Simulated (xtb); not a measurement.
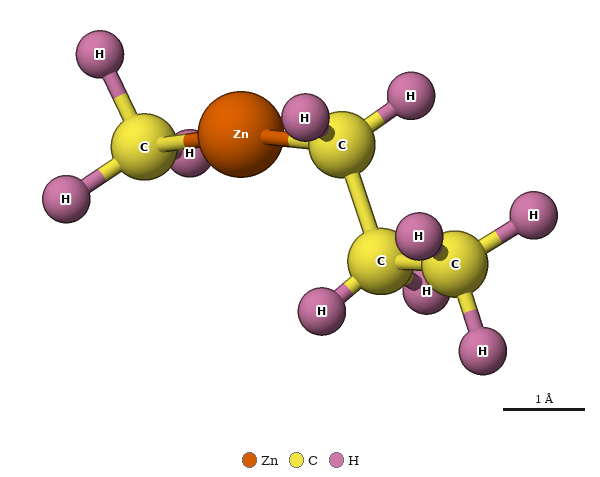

The input geometry (ball-and-stick view, seen at a tilt). Sticks mark near contacts. Bond lengths as drawn: C–C 1.47 to 1.55 Å, C–H 0.95 to 1.28 Å and C–Zn 2.05 to 2.09 Å.

## Geometry relaxation of C₄H₁₀Zn (part 1 of 3)

System: C₄H₁₀Zn (ZnMe(nPr)).
Method: GFN2-xTB (xtb 6.7.1 later snapshot).

Log
```
* xtb version 6.7.1
   ID    Z sym.   atoms
    1   30 Zn     1
    2    6 C      2, 6-8
    3    1 H      3-5, 9-15

           -------------------------------------------------
          |                Calculation Setup                |
           -------------------------------------------------

          program call               : xtb mol.xyz --input xtb.inp --opt crude --parallel 1
          coordinate file            : mol.xyz
          omp threads                :                     1

           -------------------------------------------------
          |                 G F N 2 - x T B                 |
           -------------------------------------------------

      * Hamiltonian:
        H0-scaling (s, p, d)           1.850000    2.230000    2.230000
        zeta-weighting                 0.500000
      * Dispersion:
        s8                             2.700000
        a1                             0.520000
        a2                             5.000000
        s9                             5.000000
      * Repulsion:
        kExp                           1.500000    1.000000
        rExp                           1.000000
      * Coulomb:
        alpha                          2.000000
        third order                    shell-resolved
        anisotropic                    true
        a3                             3.000000
        a5                             4.000000
        cn-shift                       1.200000
        cn-exp                         4.000000
        max-rad                        5.000000

          ...................................................
          :                      SETUP                      :
          :.................................................:
          :  # basis functions                  30          :
          :  # atomic orbitals                  30          :
          :  # shells                           20          :
          :  # electrons                        28          :
          :  max. iterations                   250          :
          :  Hamiltonian                  GFN2-xTB          :
          :  restarted?                      false          :
          :  GBSA solvation                  false          :
          :  PC potential                    false          :
          :  electronic temp.          300.0000000     K    :
          :  accuracy                    1.0000000          :
          :  -> integral cutoff          0.2500000E+02      :
          :  -> integral neglect         0.1000000E-07      :
          :  -> SCF convergence          0.1000000E-05 Eh   :
          :  -> wf. convergence          0.1000000E-03 e    :
          :  Broyden damping             0.4000000          :
          :  net charge                          0          :
          :  unpaired electrons                  0          :
          ...................................................

 iter      E             dE          RMSdq      gap      omega  full diag
   1    -14.2359262 -0.142359E+02  0.971E+00    4.03       0.0  T
   2    -14.2802894 -0.443632E-01  0.325E+00    4.80       1.0  T
   3    -14.2600354  0.202541E-01  0.351E+00    3.76       1.0  T
   4    -14.3255653 -0.655299E-01  0.500E-01    4.14       1.0  T
   5    -14.3261021 -0.536761E-03  0.203E-01    4.20       1.0  T
   6    -14.3263560 -0.253968E-03  0.779E-02    4.21       1.0  T
   7    -14.3264027 -0.466446E-04  0.471E-02    4.20       1.0  T
   8    -14.3264108 -0.812918E-05  0.120E-02    4.20       2.2  T
   9    -14.3264118 -0.944682E-06  0.412E-03    4.20       6.3  T
  10    -14.3264118 -0.320183E-07  0.169E-03    4.20      15.3  T
  11    -14.3264118 -0.402544E-08  0.503E-04    4.20      51.3  T
  12    -14.3264118 -0.719396E-09  0.108E-04    4.20     239.5  T

   *** convergence criteria satisfied after 12 iterations ***

         #    Occupation            Energy/Eh            Energy/eV
      -------------------------------------------------------------
         1        2.0000           -0.6141036             -16.7106
       ...           ...                  ...                  ...
         8        2.0000           -0.4627568             -12.5923
         9        2.0000           -0.4500492             -12.2465
        10        2.0000           -0.4390689             -11.9477
        11        2.0000           -0.4316642             -11.7462
        12        2.0000           -0.4251962             -11.5702
        13        2.0000           -0.4176709             -11.3654
        14        2.0000           -0.3436988              -9.3525 (HOMO)
        15                         -0.1891975              -5.1483 (LUMO)
        16                         -0.0754473              -2.0530
        17                         -0.0661783              -1.8008
        18                         -0.0077089              -0.2098
        19                          0.0710370               1.9330
       ...                                ...                  ...
        30                          0.8604212              23.4133
      -------------------------------------------------------------
                  HL-Gap            0.1545012 Eh            4.2042 eV
             Fermi-level           -0.2664481 Eh           -7.2504 eV

 SCC (total)                   0 d,  0 h,  0 min,  0.005 sec
 SCC setup                      ...        0 min,  0.000 sec (  5.307%)
 Dispersion                     ...        0 min,  0.000 sec (  1.321%)
 classical contributions        ...        0 min,  0.000 sec (  0.205%)
 integral evaluation            ...        0 min,  0.000 sec ( 10.408%)
 iterations                     ...        0 min,  0.003 sec ( 56.070%)
 molecular gradient             ...        0 min,  0.001 sec ( 25.196%)
 printout                       ...        0 min,  0.000 sec (  1.282%)

         :::::::::::::::::::::::::::::::::::::::::::::::::::::
         ::                     SUMMARY                     ::
         :::::::::::::::::::::::::::::::::::::::::::::::::::::
         :: total energy             -14.089384340939 Eh    ::
         :: gradient norm              0.301480090070 Eh/a0 ::
         :: HOMO-LUMO gap              4.204192301810 eV    ::
         ::.................................................::
         :: SCC energy               -14.326423991207 Eh    ::
         :: -> isotropic ES            0.034414320252 Eh    ::
         :: -> anisotropic ES          0.005489394938 Eh    ::
         :: -> anisotropic XC          0.009853917741 Eh    ::
         :: -> dispersion             -0.007034077962 Eh    ::
         :: repulsion energy           0.237039650269 Eh    ::
         :: add. restraining           0.000000000000 Eh    ::
         :: total charge              -0.000000000000 e     ::
         :::::::::::::::::::::::::::::::::::::::::::::::::::::

      -----------------------------------------------------------
     |                   =====================                   |
     |                        A N C O P T                        |
     |                   =====================                   |
     |               Approximate Normal Coordinate               |
     |                Rational Function Optimizer                |
      -----------------------------------------------------------

          ...................................................
          :                      SETUP                      :
          :.................................................:
          :   optimization level             crude          :
          :   max. optcycles                   200          :
          :   ANC micro-cycles                  20          :
          :   degrees of freedom                39          :
          :.................................................:
          :   RF solver                   davidson          :
          :   write xtbopt.log                true          :
          :   linear?                        false          :
          :   energy convergence         0.5000000E-03 Eh   :
          :   grad. convergence          0.1000000E-01 Eh/α :
          :   maximum RF displ.          1.0000000          :
          :   Hlow (freq-cutoff)         0.1000000E-01      :
          :   Hmax (freq-cutoff)         5.0000000          :
          :   S6 in model hess.         20.0000000          :
          ...................................................

generating ANC from exact Hessian ...
Using Lindh-Hessian (1995)
 Shifting diagonal of input Hessian by    1.0425900762843245E-002
 Lowest  eigenvalues of input Hessian
    0.010000    0.000000    0.000000    0.000000    0.000000    0.000000
    0.000000    0.010736    0.010884    0.014165    0.015819    0.019927
    0.021150    0.026312    0.029623    0.037451    0.047071    0.048843
 Highest eigenvalues
    1.052843    1.153456    1.206435    1.371674    1.417018    1.492757

........................................................................
.............................. CYCLE    1 ..............................
........................................................................

 iter      E             dE          RMSdq      gap      omega  full diag
   1    -14.3264118 -0.143264E+02  0.313E-05    4.20       0.0  T
   2    -14.3264118 -0.153300E-11  0.256E-05    4.20    1006.9  T
   3    -14.3264118 -0.439471E-11  0.898E-06    4.20    2874.1  T
     SCC iter.                  ...        0 min,  0.001 sec
     gradient                   ...        0 min,  0.001 sec
 * total energy  :   -14.0893843 Eh     change       -0.5480416E-10 Eh
   gradient norm :     0.3014799 Eh/α   predicted     0.0000000E+00 (-100.00%)
   displ. norm   :     0.2986642 α      lambda       -0.7688516E-01
   maximum displ.:     0.1442662 α      in ANC's #38, #27, #29, ...

........................................................................
.............................. CYCLE    2 ..............................
........................................................................

 iter      E             dE          RMSdq      gap      omega  full diag
   1    -14.3399216 -0.143399E+02  0.438E-01    4.30       0.0  T
   2    -14.3399664 -0.447775E-04  0.256E-01    4.28       1.0  T
   3    -14.3396528  0.313660E-03  0.207E-01    4.30       1.0  T
   4    -14.3400696 -0.416867E-03  0.293E-02    4.29       1.0  T
   5    -14.3400693  0.310340E-06  0.220E-02    4.28       1.2  T
   6    -14.3400728 -0.349749E-05  0.631E-03    4.29       4.1  T
   7    -14.3400730 -0.225300E-06  0.208E-03    4.28      12.4  T
   8    -14.3400731 -0.133638E-07  0.700E-04    4.29      36.9  T
   9    -14.3400731 -0.201181E-08  0.237E-04    4.29     108.8  T
     SCC iter.                  ...        0 min,  0.002 sec
     gradient                   ...        0 min,  0.001 sec
 * total energy  :   -14.1400414 Eh     change       -0.5065705E-01 Eh
   gradient norm :     0.0931296 Eh/α   predicted    -0.4187167E-01 ( -17.34%)
   displ. norm   :     0.2551195 α      lambda       -0.1815034E-01
   maximum displ.:     0.0933724 α      in ANC's #29, #26, #28, ...

........................................................................
.............................. CYCLE    3 ..............................
........................................................................

 iter      E             dE          RMSdq      gap      omega  full diag
   1    -14.3567539 -0.143568E+02  0.406E-01    4.35       0.0  T
   2    -14.3567975 -0.436136E-04  0.225E-01    4.34       1.0  T
   3    -14.3565479  0.249600E-03  0.199E-01    4.36       1.0  T
   4    -14.3568673 -0.319420E-03  0.388E-02    4.35       1.0  T
   5    -14.3568670  0.374415E-06  0.226E-02    4.34       1.1  T
   6    -14.3568721 -0.510477E-05  0.799E-03    4.34       3.2  T
   7    -14.3568723 -0.197121E-06  0.263E-03    4.34       9.8  T
   8    -14.3568723 -0.293090E-07  0.904E-04    4.34      28.6  T
   9    -14.3568723 -0.303903E-08  0.271E-04    4.34      95.3  T
     SCC iter.                  ...        0 min,  0.002 sec
     gradient                   ...        0 min,  0.001 sec
 * total energy  :   -14.1476010 Eh     change       -0.7559637E-02 Eh
   gradient norm :     0.0328036 Eh/α   predicted    -0.9665839E-02 (  27.86%)
   displ. norm   :     0.1727257 α      lambda       -0.2871596E-02
   maximum displ.:     0.0987620 α      in ANC's #11, #8, #10, ...

........................................................................
.............................. CYCLE    4 ..............................
........................................................................

 iter      E             dE          RMSdq      gap      omega  full diag
   1    -14.3476916 -0.143477E+02  0.293E-01    4.32       0.0  T
   2    -14.3477036 -0.119646E-04  0.172E-01    4.33       1.0  T
   3    -14.3475616  0.141986E-03  0.127E-01    4.32       1.0  T
   4    -14.3477273 -0.165721E-03  0.169E-02    4.32       1.5  T
   5    -14.3477267  0.567300E-06  0.101E-02    4.33       2.6  T
   6    -14.3477280 -0.120667E-05  0.422E-03    4.32       6.1  T
   7    -14.3477280 -0.891421E-07  0.103E-03    4.32      25.2  T
   8    -14.3477280 -0.269953E-08  0.451E-04    4.32      57.2  T
   9    -14.3477280 -0.581213E-09  0.764E-05    4.32     337.9  T
     SCC iter.                  ...        0 min,  0.002 sec
     gradient                   ...        0 min,  0.001 sec
 * total energy  :   -14.1482460 Eh     change       -0.6449764E-03 Eh
   gradient norm :     0.0115823 Eh/α   predicted    -0.1478632E-02 ( 129.25%)
   displ. norm   :     0.1212874 α      lambda       -0.1114812E-02
   maximum displ.:     0.0592975 α      in ANC's #11, #8, #9, ...

........................................................................
.............................. CYCLE    5 ..............................
........................................................................

 iter      E             dE          RMSdq      gap      omega  full diag
   1    -14.3481838 -0.143482E+02  0.206E-01    4.37       0.0  T
   2    -14.3481877 -0.394275E-05  0.126E-01    4.36       1.0  T
   3    -14.3481094  0.782906E-04  0.911E-02    4.37       1.0  T
   4    -14.3482024 -0.930216E-04  0.216E-02    4.36       1.2  T
   5    -14.3482017  0.771748E-06  0.117E-02    4.36       2.2  T
   6    -14.3482036 -0.195196E-05  0.211E-03    4.36      12.3  T
   7    -14.3482036 -0.977271E-08  0.773E-04    4.36      33.4  T
   8    -14.3482036 -0.184362E-08  0.236E-04    4.36     109.6  T
     SCC iter.                  ...        0 min,  0.001 sec
     gradient                   ...        0 min,  0.001 sec
 * total energy  :   -14.1485176 Eh     change       -0.2715929E-03 Eh
   gradient norm :     0.0121194 Eh/α   predicted    -0.5656065E-03 ( 108.26%)
   displ. norm   :     0.0684879 α      lambda       -0.3982746E-03
   maximum displ.:     0.0426184 α      in ANC's #5, #6, #9, ...

........................................................................
.............................. CYCLE    6 ..............................
........................................................................

 iter      E             dE          RMSdq      gap      omega  full diag
   1    -14.3502621 -0.143503E+02  0.140E-01    4.35       0.0  T
   2    -14.3502628 -0.689183E-06  0.822E-02    4.35       1.0  T
   3    -14.3502481  0.146123E-04  0.337E-02    4.35       1.0  T
   4    -14.3502642 -0.161087E-04  0.547E-03    4.35       4.7  T
   5    -14.3502642  0.421740E-07  0.237E-03    4.35      10.9  T
   6    -14.3502643 -0.575318E-07  0.115E-03    4.35      22.4  T
   7    -14.3502643 -0.107436E-07  0.167E-04    4.35     155.0  T
   8    -14.3502643 -0.518003E-10  0.873E-05    4.35     295.8  T
     SCC iter.                  ...        0 min,  0.001 sec
     gradient                   ...        0 min,  0.001 sec
 * total energy  :   -14.1486870 Eh     change       -0.1694462E-03 Eh
   gradient norm :     0.0029766 Eh/α   predicted    -0.2000705E-03 (  18.07%)
   displ. norm   :     0.0316643 α      lambda       -0.3773951E-04
   maximum displ.:     0.0200133 α      in ANC's #8, #9, #4, ...

   *** GEOMETRY OPTIMIZATION CONVERGED AFTER 6 ITERATIONS ***

------------------------------------------------------------------------
 total energy gain   :        -0.0593027 Eh      -37.2130 kcal/mol
 total RMSD          :         0.1392280 a0        0.0737 Å
 total power (kW/mol):       -25.9498701 (step)-7157.9399 (real)
------------------------------------------------------------------------

 ANCopt (total)                0 d,  0 h,  0 min,  0.022 sec
 optimizer setup                ...        0 min,  0.000 sec (  0.288%)
 model hessian                  ...        0 min,  0.001 sec (  3.380%)
 ANC generation                 ...        0 min,  0.000 sec (  1.134%)
 coordinate transformation      ...        0 min,  0.000 sec (  0.207%)
 single point calculation       ...        0 min,  0.018 sec ( 84.468%)
 optimization log               ...        0 min,  0.000 sec (  1.815%)
 hessian update                 ...        0 min,  0.000 sec (  0.163%)
 rational function              ...        0 min,  0.001 sec (  2.299%)

================
 final structure:
================
```

The xtb run behind this (15 atoms in its input) took 0.05 s of wall time on one thread of Arm Neoverse V2. The command was `xtb mol.xyz --input xtb.inp --opt crude --parallel 1 > xtb.out`. The host was shared with other jobs.
